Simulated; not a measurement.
## ZrNH$_{6}$ClO$_{3}$: molecular dynamics (part 1 of 3)

The run: molecular dynamics of ZrNH$_{6}$ClO$_{3}$. Method and program: RKS PBE-D4/def2-SVP.

It belongs to a series of runs on one base structure; here: dynamics from the highest image of the converged band.

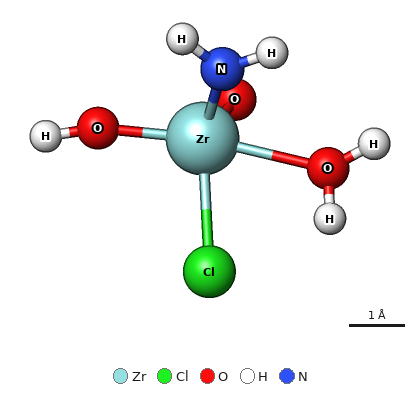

**Figure 1.** The starting structure (ball-and-stick view, seen at a tilt). Sticks mark near contacts. Bond lengths as drawn: Cl–Zr 2.48 Å, H–N 1.03 Å, H–O 0.97 to 0.98 Å, N–Zr 2.05 Å and O–Zr 1.92 to 2.38 Å.

Summary

```csv
quantity,value
outcome,finished
mean temperature over the second half,168 K
trajectory,"200 steps, 100 fs"
ensemble,nve
temperature in the input,300.0 K
time step,0.5 fs
potential energy (last step),−21516.5852 eV
mean-field energy (last step),−21516.2950 eV
largest force (length of the vector) (last step),0.833 eV/Å
hardware,"4 threads of Arm Neoverse V2, 24 GiB of memory available, shared host"
wall time,5.7 min (CPU time 22 min)
peak memory,0.19 GiB
```

Remarks

So short a trajectory is not equilibrated.

Input
```yaml
crystal:
  periodic: [false, false, false]
  atoms:
    - { symbol: Zr, position_ang: [0.113293, -0.026003, 0.234478] }
    - { symbol: Cl, position_ang: [-0.148315, -0.351042, 2.679197] }
    - { symbol: O, position_ang: [1.819254, -0.428702, -0.635528] }
    - { symbol: H, position_ang: [2.221075, -0.872698, -1.396053] }
    - { symbol: "N", position_ang: [-0.871987, 1.560709, -0.616648] }
    - { symbol: H, position_ang: [-1.694889, 1.458552, -1.220564] }
    - { symbol: H, position_ang: [-0.582125, 2.54374, -0.637053] }
    - { symbol: O, position_ang: [-1.072103, -1.412496, -0.371989] }
    - { symbol: H, position_ang: [-1.67651, -2.163347, -0.43782] }
    - { symbol: O, position_ang: [1.354527, 1.6943, 1.311393] }
    - { symbol: H, position_ang: [1.747714, 2.557545, 1.096752] }
    - { symbol: H, position_ang: [1.115465, 1.664941, 2.261932] }
basis:
  gaussian: { orbitals: def2-SVP }
hamiltonian:
  xc: pbe
  dispersion: d4
md:
  timestep: 0.5
  n_steps: 200
  ensemble: nve
  temperature: 300.0
  initial_velocities: maxwell_boltzmann
  seed: 4702
```

Run as:
```bash
dft run input.yaml --threads 4 --pin off --max-ram 5120MiB --backend cpu --events-out ev --progress --plain --runs-dir out
```

Output
```
Engine: dft, aarch64-unknown-linux-gnu
Functional definition: PBE
  parameter kappa = 0.804
  parameter beta = 0.06672455060314922
  exchange = pbe_x(kappa = kappa, mu = beta*pi^2/3)
  correlation = pbe_c(beta = beta)
1422 factors; their error is unknown
mean field evaluation 1: about -21492.4072 eV, gradient 1.1e2 eV
mean field evaluation 2: about -21264.7485 eV, gradient 3.1e2 eV
mean field evaluation 4: about -21514.2333 eV, gradient 3.4e1 eV
mean field evaluation 8: about -21516.4214 eV, gradient 4.0e-1 eV
mean field evaluation 16: about -21516.3752 eV, gradient 9.0e-4 eV
mean field -21516.37515669 eV, -790.7122026853 hartree, gradient 6.8e-5 eV, S^2 0.000000; 0 other end points of the search recorded, 0 dependent functions left out
the calculation of the forces begins
reference -21516.37525202 eV, -790.7122061889 hartree; 33, 33 occupied and 102, 102 virtual orbitals, 1422 factors
md step     0: t =     0.00 fs  T =   300.0 K  F+E_penalty+E_count = -21516.66349466 eV  E_kin = 0.387780 eV  conserved = -21516.27571466 eV  (31 SCF iters)
these checks for a lower state are left out or cut short: starts, cluster_reference, orbital_swaps, neighbouring_geometries, increment
1422 factors; their error is unknown
mean field -21516.37084933 eV, -790.7120443928 hartree, gradient 2.0e-5 eV, S^2 0.000000; 0 other end points of the search recorded, 0 dependent functions left out
the calculation of the forces begins
reference -21516.37094474 eV, -790.7120478990 hartree; 33, 33 occupied and 102, 102 virtual orbitals, 1422 factors
md step     1: t =     0.50 fs  T =   296.6 K  F+E_penalty+E_count = -21516.65898336 eV  E_kin = 0.383403 eV  conserved = -21516.27558015 eV  (32 SCF iters, 3 dispersion substeps)
[... from here on the SCF iterations and repeated set-up lines of each step are left out, up to the last step ...]
md step     2: t =     1.00 fs  T =   287.6 K  F+E_penalty+E_count = -21516.64702846 eV  E_kin = 0.371776 eV  conserved = -21516.27525242 eV  (32 SCF iters, 3 dispersion substeps)
md step     3: t =     1.50 fs  T =   276.8 K  F+E_penalty+E_count = -21516.63269827 eV  E_kin = 0.357812 eV  conserved = -21516.27488620 eV  (32 SCF iters, 3 dispersion substeps)
md step     4: t =     2.00 fs  T =   268.5 K  F+E_penalty+E_count = -21516.62167844 eV  E_kin = 0.347025 eV  conserved = -21516.27465372 eV  (32 SCF iters, 3 dispersion substeps)
md step     5: t =     2.50 fs  T =   265.3 K  F+E_penalty+E_count = -21516.61760546 eV  E_kin = 0.342944 eV  conserved = -21516.27466180 eV  (31 SCF iters, 3 dispersion substeps)
md step     6: t =     3.00 fs  T =   267.3 K  F+E_penalty+E_count = -21516.62040435 eV  E_kin = 0.345504 eV  conserved = -21516.27490059 eV  (32 SCF iters, 3 dispersion substeps)
md step     7: t =     3.50 fs  T =   271.7 K  F+E_penalty+E_count = -21516.62643080 eV  E_kin = 0.351180 eV  conserved = -21516.27525064 eV  (32 SCF iters, 3 dispersion substeps)
md step     8: t =     4.00 fs  T =   274.5 K  F+E_penalty+E_count = -21516.63030465 eV  E_kin = 0.354759 eV  conserved = -21516.27554521 eV  (32 SCF iters, 3 dispersion substeps)
md step     9: t =     4.50 fs  T =   272.2 K  F+E_penalty+E_count = -21516.62749325 eV  E_kin = 0.351846 eV  conserved = -21516.27564700 eV  (32 SCF iters, 3 dispersion substeps)
md step    10: t =     5.00 fs  T =   263.8 K  F+E_penalty+E_count = -21516.61645118 eV  E_kin = 0.340946 eV  conserved = -21516.27550529 eV  (32 SCF iters, 3 dispersion substeps)
md step    11: t =     5.50 fs  T =   250.8 K  F+E_penalty+E_count = -21516.59940414 eV  E_kin = 0.324224 eV  conserved = -21516.27517984 eV  (32 SCF iters, 3 dispersion substeps)
md step    12: t =     6.00 fs  T =   237.2 K  F+E_penalty+E_count = -21516.58139981 eV  E_kin = 0.306577 eV  conserved = -21516.27482291 eV  (32 SCF iters, 3 dispersion substeps)
md step    13: t =     6.50 fs  T =   226.9 K  F+E_penalty+E_count = -21516.56793839 eV  E_kin = 0.293328 eV  conserved = -21516.27461081 eV  (32 SCF iters, 3 dispersion substeps)
md step    14: t =     7.00 fs  T =   222.5 K  F+E_penalty+E_count = -21516.56226422 eV  E_kin = 0.287617 eV  conserved = -21516.27464701 eV  (31 SCF iters, 3 dispersion substeps)
md step    15: t =     7.50 fs  T =   223.5 K  F+E_penalty+E_count = -21516.56378638 eV  E_kin = 0.288886 eV  conserved = -21516.27490085 eV  (31 SCF iters, 3 dispersion substeps)
md step    16: t =     8.00 fs  T =   226.9 K  F+E_penalty+E_count = -21516.56853671 eV  E_kin = 0.293304 eV  conserved = -21516.27523258 eV  (31 SCF iters, 3 dispersion substeps)
md step    17: t =     8.50 fs  T =   228.9 K  F+E_penalty+E_count = -21516.57130419 eV  E_kin = 0.295824 eV  conserved = -21516.27548031 eV  (31 SCF iters, 3 dispersion substeps)
md step    18: t =     9.00 fs  T =   226.4 K  F+E_penalty+E_count = -21516.56814789 eV  E_kin = 0.292607 eV  conserved = -21516.27554082 eV  (32 SCF iters, 3 dispersion substeps)
md step    19: t =     9.50 fs  T =   218.7 K  F+E_penalty+E_count = -21516.55804262 eV  E_kin = 0.282641 eV  conserved = -21516.27540189 eV  (32 SCF iters, 3 dispersion substeps)
md step    20: t =    10.00 fs  T =   207.3 K  F+E_penalty+E_count = -21516.54310868 eV  E_kin = 0.267977 eV  conserved = -21516.27513214 eV  (32 SCF iters, 3 dispersion substeps)
md step    21: t =    10.50 fs  T =   195.5 K  F+E_penalty+E_count = -21516.52754691 eV  E_kin = 0.252698 eV  conserved = -21516.27484934 eV  (31 SCF iters, 3 dispersion substeps)
md step    22: t =    11.00 fs  T =   186.5 K  F+E_penalty+E_count = -21516.51578424 eV  E_kin = 0.241107 eV  conserved = -21516.27467686 eV  (32 SCF iters, 3 dispersion substeps)
md step    23: t =    11.50 fs  T =   182.5 K  F+E_penalty+E_count = -21516.51053576 eV  E_kin = 0.235841 eV  conserved = -21516.27469464 eV  (33 SCF iters, 3 dispersion substeps)
md step    24: t =    12.00 fs  T =   183.1 K  F+E_penalty+E_count = -21516.51156227 eV  E_kin = 0.236662 eV  conserved = -21516.27490008 eV  (32 SCF iters, 3 dispersion substeps)
md step    25: t =    12.50 fs  T =   186.1 K  F+E_penalty+E_count = -21516.51572861 eV  E_kin = 0.240529 eV  conserved = -21516.27519960 eV  (32 SCF iters, 3 dispersion substeps)
md step    26: t =    13.00 fs  T =   188.0 K  F+E_penalty+E_count = -21516.51846190 eV  E_kin = 0.243015 eV  conserved = -21516.27544683 eV  (32 SCF iters, 3 dispersion substeps)
md step    27: t =    13.50 fs  T =   186.1 K  F+E_penalty+E_count = -21516.51600653 eV  E_kin = 0.240492 eV  conserved = -21516.27551433 eV  (32 SCF iters, 3 dispersion substeps)
md step    28: t =    14.00 fs  T =   179.5 K  F+E_penalty+E_count = -21516.50737151 eV  E_kin = 0.232008 eV  conserved = -21516.27536352 eV  (32 SCF iters, 3 dispersion substeps)
md step    29: t =    14.50 fs  T =   170.1 K  F+E_penalty+E_count = -21516.49489866 eV  E_kin = 0.219825 eV  conserved = -21516.27507393 eV  (32 SCF iters, 3 dispersion substeps)
md step    30: t =    15.00 fs  T =   161.1 K  F+E_penalty+E_count = -21516.48303111 eV  E_kin = 0.208227 eV  conserved = -21516.27480391 eV  (32 SCF iters, 3 dispersion substeps)
md step    31: t =    15.50 fs  T =   155.7 K  F+E_penalty+E_count = -21516.47590178 eV  E_kin = 0.201206 eV  conserved = -21516.27469528 eV  (32 SCF iters, 3 dispersion substeps)
md step    32: t =    16.00 fs  T =   155.0 K  F+E_penalty+E_count = -21516.47517441 eV  E_kin = 0.200387 eV  conserved = -21516.27478715 eV  (32 SCF iters, 3 dispersion substeps)
md step    33: t =    16.50 fs  T =   158.1 K  F+E_penalty+E_count = -21516.47942864 eV  E_kin = 0.204425 eV  conserved = -21516.27500402 eV  (32 SCF iters, 3 dispersion substeps)
md step    34: t =    17.00 fs  T =   162.5 K  F+E_penalty+E_count = -21516.48527923 eV  E_kin = 0.210059 eV  conserved = -21516.27522051 eV  (32 SCF iters, 3 dispersion substeps)
md step    35: t =    17.50 fs  T =   165.5 K  F+E_penalty+E_count = -21516.48929297 eV  E_kin = 0.213954 eV  conserved = -21516.27533892 eV  (32 SCF iters, 3 dispersion substeps)
md step    36: t =    18.00 fs  T =   165.7 K  F+E_penalty+E_count = -21516.48953131 eV  E_kin = 0.214204 eV  conserved = -21516.27532714 eV  (32 SCF iters, 3 dispersion substeps)
md step    37: t =    18.50 fs  T =   163.2 K  F+E_penalty+E_count = -21516.48610206 eV  E_kin = 0.210890 eV  conserved = -21516.27521246 eV  (32 SCF iters, 3 dispersion substeps)
md step    38: t =    19.00 fs  T =   159.1 K  F+E_penalty+E_count = -21516.48076859 eV  E_kin = 0.205713 eV  conserved = -21516.27505518 eV  (32 SCF iters, 3 dispersion substeps)
md step    39: t =    19.50 fs  T =   155.6 K  F+E_penalty+E_count = -21516.47600821 eV  E_kin = 0.201087 eV  conserved = -21516.27492132 eV  (32 SCF iters, 3 dispersion substeps)
md step    40: t =    20.00 fs  T =   154.0 K  F+E_penalty+E_count = -21516.47395411 eV  E_kin = 0.199091 eV  conserved = -21516.27486307 eV  (32 SCF iters, 3 dispersion substeps)
md step    41: t =    20.50 fs  T =   155.2 K  F+E_penalty+E_count = -21516.47555148 eV  E_kin = 0.200645 eV  conserved = -21516.27490655 eV  (32 SCF iters, 3 dispersion substeps)
md step    42: t =    21.00 fs  T =   158.7 K  F+E_penalty+E_count = -21516.48014608 eV  E_kin = 0.205105 eV  conserved = -21516.27504120 eV  (32 SCF iters, 3 dispersion substeps)
md step    43: t =    21.50 fs  T =   162.8 K  F+E_penalty+E_count = -21516.48567117 eV  E_kin = 0.210457 eV  conserved = -21516.27521410 eV  (32 SCF iters, 3 dispersion substeps)
md step    44: t =    22.00 fs  T =   165.7 K  F+E_penalty+E_count = -21516.48950575 eV  E_kin = 0.214166 eV  conserved = -21516.27533951 eV  (32 SCF iters, 3 dispersion substeps)
md step    45: t =    22.50 fs  T =   165.9 K  F+E_penalty+E_count = -21516.48979015 eV  E_kin = 0.214447 eV  conserved = -21516.27534337 eV  (32 SCF iters, 3 dispersion substeps)
md step    46: t =    23.00 fs  T =   163.5 K  F+E_penalty+E_count = -21516.48651887 eV  E_kin = 0.211299 eV  conserved = -21516.27521966 eV  (32 SCF iters, 3 dispersion substeps)
md step    47: t =    23.50 fs  T =   159.8 K  F+E_penalty+E_count = -21516.48159179 eV  E_kin = 0.206544 eV  conserved = -21516.27504825 eV  (32 SCF iters, 3 dispersion substeps)
md step    48: t =    24.00 fs  T =   156.8 K  F+E_penalty+E_count = -21516.47759925 eV  E_kin = 0.202657 eV  conserved = -21516.27494220 eV  (32 SCF iters, 3 dispersion substeps)
md step    49: t =    24.50 fs  T =   155.6 K  F+E_penalty+E_count = -21516.47613615 eV  E_kin = 0.201174 eV  conserved = -21516.27496197 eV  (32 SCF iters, 3 dispersion substeps)
md step    50: t =    25.00 fs  T =   156.1 K  F+E_penalty+E_count = -21516.47689478 eV  E_kin = 0.201820 eV  conserved = -21516.27507517 eV  (33 SCF iters, 3 dispersion substeps)
md step    51: t =    25.50 fs  T =   157.0 K  F+E_penalty+E_count = -21516.47812686 eV  E_kin = 0.202932 eV  conserved = -21516.27519504 eV  (33 SCF iters, 3 dispersion substeps)
md step    52: t =    26.00 fs  T =   156.8 K  F+E_penalty+E_count = -21516.47794727 eV  E_kin = 0.202700 eV  conserved = -21516.27524737 eV  (33 SCF iters, 3 dispersion substeps)
md step    53: t =    26.50 fs  T =   154.9 K  F+E_penalty+E_count = -21516.47548220 eV  E_kin = 0.200271 eV  conserved = -21516.27521080 eV  (32 SCF iters, 3 dispersion substeps)
md step    54: t =    27.00 fs  T =   151.7 K  F+E_penalty+E_count = -21516.47123083 eV  E_kin = 0.196115 eV  conserved = -21516.27511548 eV  (32 SCF iters, 3 dispersion substeps)
md step    55: t =    27.50 fs  T =   148.2 K  F+E_penalty+E_count = -21516.46662702 eV  E_kin = 0.191609 eV  conserved = -21516.27501776 eV  (32 SCF iters, 3 dispersion substeps)
md step    56: t =    28.00 fs  T =   145.6 K  F+E_penalty+E_count = -21516.46317009 eV  E_kin = 0.188199 eV  conserved = -21516.27497144 eV  (32 SCF iters, 3 dispersion substeps)
md step    57: t =    28.50 fs  T =   144.4 K  F+E_penalty+E_count = -21516.46159683 eV  E_kin = 0.186597 eV  conserved = -21516.27499966 eV  (32 SCF iters, 3 dispersion substeps)
md step    58: t =    29.00 fs  T =   144.2 K  F+E_penalty+E_count = -21516.46151373 eV  E_kin = 0.186429 eV  conserved = -21516.27508468 eV  (32 SCF iters, 3 dispersion substeps)
md step    59: t =    29.50 fs  T =   144.3 K  F+E_penalty+E_count = -21516.46165861 eV  E_kin = 0.186479 eV  conserved = -21516.27517927 eV  (31 SCF iters, 3 dispersion substeps)
md step    60: t =    30.00 fs  T =   143.4 K  F+E_penalty+E_count = -21516.46062039 eV  E_kin = 0.185387 eV  conserved = -21516.27523341 eV  (32 SCF iters, 3 dispersion substeps)
md step    61: t =    30.50 fs  T =   141.1 K  F+E_penalty+E_count = -21516.45761400 eV  E_kin = 0.182396 eV  conserved = -21516.27521805 eV  (32 SCF iters, 3 dispersion substeps)
md step    62: t =    31.00 fs  T =   137.6 K  F+E_penalty+E_count = -21516.45294389 eV  E_kin = 0.177810 eV  conserved = -21516.27513380 eV  (32 SCF iters, 3 dispersion substeps)
md step    63: t =    31.50 fs  T =   133.8 K  F+E_penalty+E_count = -21516.44797865 eV  E_kin = 0.172963 eV  conserved = -21516.27501543 eV  (32 SCF iters, 3 dispersion substeps)
md step    64: t =    32.00 fs  T =   131.2 K  F+E_penalty+E_count = -21516.44457979 eV  E_kin = 0.169653 eV  conserved = -21516.27492650 eV  (32 SCF iters, 3 dispersion substeps)
md step    65: t =    32.50 fs  T =   130.9 K  F+E_penalty+E_count = -21516.44410530 eV  E_kin = 0.169176 eV  conserved = -21516.27492929 eV  (32 SCF iters, 3 dispersion substeps)
md step    66: t =    33.00 fs  T =   132.6 K  F+E_penalty+E_count = -21516.44647296 eV  E_kin = 0.171436 eV  conserved = -21516.27503647 eV  (32 SCF iters, 3 dispersion substeps)
md step    67: t =    33.50 fs  T =   135.2 K  F+E_penalty+E_count = -21516.44999211 eV  E_kin = 0.174802 eV  conserved = -21516.27519014 eV  (31 SCF iters, 3 dispersion substeps)
md step    68: t =    34.00 fs  T =   136.9 K  F+E_penalty+E_count = -21516.45224899 eV  E_kin = 0.176950 eV  conserved = -21516.27529874 eV  (31 SCF iters, 3 dispersion substeps)
md step    69: t =    34.50 fs  T =   136.3 K  F+E_penalty+E_count = -21516.45150261 eV  E_kin = 0.176204 eV  conserved = -21516.27529855 eV  (31 SCF iters, 3 dispersion substeps)
md step    70: t =    35.00 fs  T =   133.4 K  F+E_penalty+E_count = -21516.44767812 eV  E_kin = 0.172491 eV  conserved = -21516.27518744 eV  (31 SCF iters, 3 dispersion substeps)
md step    71: t =    35.50 fs  T =   129.5 K  F+E_penalty+E_count = -21516.44242966 eV  E_kin = 0.167413 eV  conserved = -21516.27501631 eV  (31 SCF iters, 3 dispersion substeps)
md step    72: t =    36.00 fs  T =   126.5 K  F+E_penalty+E_count = -21516.43836571 eV  E_kin = 0.163505 eV  conserved = -21516.27486116 eV  (31 SCF iters, 3 dispersion substeps)
md step    73: t =    36.50 fs  T =   126.2 K  F+E_penalty+E_count = -21516.43786165 eV  E_kin = 0.163068 eV  conserved = -21516.27479376 eV  (31 SCF iters, 3 dispersion substeps)
md step    74: t =    37.00 fs  T =   129.3 K  F+E_penalty+E_count = -21516.44193674 eV  E_kin = 0.167082 eV  conserved = -21516.27485441 eV  (31 SCF iters, 3 dispersion substeps)
md step    75: t =    37.50 fs  T =   135.1 K  F+E_penalty+E_count = -21516.44963908 eV  E_kin = 0.174610 eV  conserved = -21516.27502941 eV  (31 SCF iters, 3 dispersion substeps)
md step    76: t =    38.00 fs  T =   141.6 K  F+E_penalty+E_count = -21516.45828212 eV  E_kin = 0.183036 eV  conserved = -21516.27524627 eV  (31 SCF iters, 3 dispersion substeps)
md step    77: t =    38.50 fs  T =   146.4 K  F+E_penalty+E_count = -21516.46458502 eV  E_kin = 0.189186 eV  conserved = -21516.27539865 eV  (31 SCF iters, 3 dispersion substeps)
md step    78: t =    39.00 fs  T =   147.7 K  F+E_penalty+E_count = -21516.46630929 eV  E_kin = 0.190911 eV  conserved = -21516.27539790 eV  (31 SCF iters, 3 dispersion substeps)
md step    79: t =    39.50 fs  T =   145.7 K  F+E_penalty+E_count = -21516.46359666 eV  E_kin = 0.188370 eV  conserved = -21516.27522655 eV  (32 SCF iters, 3 dispersion substeps)
md step    80: t =    40.00 fs  T =   142.5 K  F+E_penalty+E_count = -21516.45919600 eV  E_kin = 0.184234 eV  conserved = -21516.27496221 eV  (31 SCF iters, 3 dispersion substeps)
md step    81: t =    40.50 fs  T =   141.2 K  F+E_penalty+E_count = -21516.45723743 eV  E_kin = 0.182490 eV  conserved = -21516.27474784 eV  (31 SCF iters, 3 dispersion substeps)
md step    82: t =    41.00 fs  T =   144.1 K  F+E_penalty+E_count = -21516.46103720 eV  E_kin = 0.186326 eV  conserved = -21516.27471127 eV  (31 SCF iters, 3 dispersion substeps)
md step    83: t =    41.50 fs  T =   151.8 K  F+E_penalty+E_count = -21516.47116015 eV  E_kin = 0.196280 eV  conserved = -21516.27488046 eV  (31 SCF iters, 3 dispersion substeps)
md step    84: t =    42.00 fs  T =   162.3 K  F+E_penalty+E_count = -21516.48499670 eV  E_kin = 0.209835 eV  conserved = -21516.27516207 eV  (31 SCF iters, 3 dispersion substeps)
md step    85: t =    42.50 fs  T =   172.3 K  F+E_penalty+E_count = -21516.49816720 eV  E_kin = 0.222762 eV  conserved = -21516.27540522 eV  (31 SCF iters, 3 dispersion substeps)
md step    86: t =    43.00 fs  T =   179.0 K  F+E_penalty+E_count = -21516.50681718 eV  E_kin = 0.231321 eV  conserved = -21516.27549614 eV  (31 SCF iters, 3 dispersion substeps)
md step    87: t =    43.50 fs  T =   181.0 K  F+E_penalty+E_count = -21516.50939588 eV  E_kin = 0.233986 eV  conserved = -21516.27541019 eV  (31 SCF iters, 3 dispersion substeps)
md step    88: t =    44.00 fs  T =   179.4 K  F+E_penalty+E_count = -21516.50709790 eV  E_kin = 0.231896 eV  conserved = -21516.27520195 eV  (31 SCF iters, 3 dispersion substeps)
md step    89: t =    44.50 fs  T =   176.5 K  F+E_penalty+E_count = -21516.50306470 eV  E_kin = 0.228100 eV  conserved = -21516.27496448 eV  (31 SCF iters, 3 dispersion substeps)
md step    90: t =    45.00 fs  T =   175.0 K  F+E_penalty+E_count = -21516.50093863 eV  E_kin = 0.226146 eV  conserved = -21516.27479221 eV  (32 SCF iters, 3 dispersion substeps)
md step    91: t =    45.50 fs  T =   176.9 K  F+E_penalty+E_count = -21516.50336296 eV  E_kin = 0.228607 eV  conserved = -21516.27475595 eV  (31 SCF iters, 3 dispersion substeps)
md step    92: t =    46.00 fs  T =   182.6 K  F+E_penalty+E_count = -21516.51086456 eV  E_kin = 0.235983 eV  conserved = -21516.27488162 eV  (31 SCF iters, 3 dispersion substeps)
md step    93: t =    46.50 fs  T =   190.6 K  F+E_penalty+E_count = -21516.52147109 eV  E_kin = 0.246339 eV  conserved = -21516.27513176 eV  (31 SCF iters, 3 dispersion substeps)
md step    94: t =    47.00 fs  T =   198.0 K  F+E_penalty+E_count = -21516.53132268 eV  E_kin = 0.255915 eV  conserved = -21516.27540778 eV  (31 SCF iters, 3 dispersion substeps)
md step    95: t =    47.50 fs  T =   201.7 K  F+E_penalty+E_count = -21516.53623754 eV  E_kin = 0.260659 eV  conserved = -21516.27557858 eV  (31 SCF iters, 3 dispersion substeps)
md step    96: t =    48.00 fs  T =   199.7 K  F+E_penalty+E_count = -21516.53372507 eV  E_kin = 0.258181 eV  conserved = -21516.27554407 eV  (31 SCF iters, 3 dispersion substeps)
md step    97: t =    48.50 fs  T =   192.8 K  F+E_penalty+E_count = -21516.52448614 eV  E_kin = 0.249187 eV  conserved = -21516.27529896 eV  (31 SCF iters, 3 dispersion substeps)
md step    98: t =    49.00 fs  T =   183.7 K  F+E_penalty+E_count = -21516.51242900 eV  E_kin = 0.237470 eV  conserved = -21516.27495878 eV  (31 SCF iters, 3 dispersion substeps)
```
